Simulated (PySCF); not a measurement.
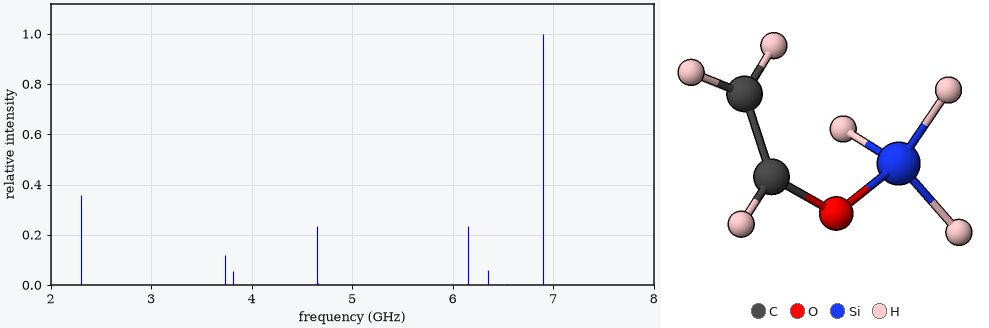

C₂H₆OSi, SMILES C=CO[SiH3]. Simulated rotational absorption lines between 2 and 8 GHz at 2 K: rigid rotor with the equilibrium constants and dipole of one optimised conformer (PBE0-D3(BJ)/def2-SVP, PySCF 2.14.0), commonest isotopes; no centrifugal distortion, hyperfine structure, internal rotation or nuclear-spin weights; lines within 1 MHz of each other are summed.

> What are the rotational constants, and what kind of rotor is it?

Rotational constants A, B, C = 15.24, 3.769, 3.134 GHz; Ray's κ = −0.90, an asymmetric top on the prolate side.

> Assign the strongest lines, as J(Ka,Kc).

```tsv
GHz	upper	lower	type	relative intensity
6.90	1(0,1)	0(0,0)	a	1.00
2.31	2(0,2)	1(1,1)	b	0.36
4.65	3(2,2)	4(1,3)	b	0.24
6.16	4(2,2)	5(1,5)	b	0.23
3.74	5(1,4)	4(2,3)	b	0.12
6.35	4(1,3)	4(1,4)	a	0.06
3.81	3(1,2)	3(1,3)	a	0.05
4.66	8(1,8)	7(2,5)	b	0.01
```

Caveats: coarse grid, loose stop and no frequency check, small forces are noise and the end may be a saddle.

Run time: the PBE0-D3(BJ)/def2-SVP geometry optimisation behind this (10 atoms in its input) took 18 s of wall time on one thread (processor not recorded).
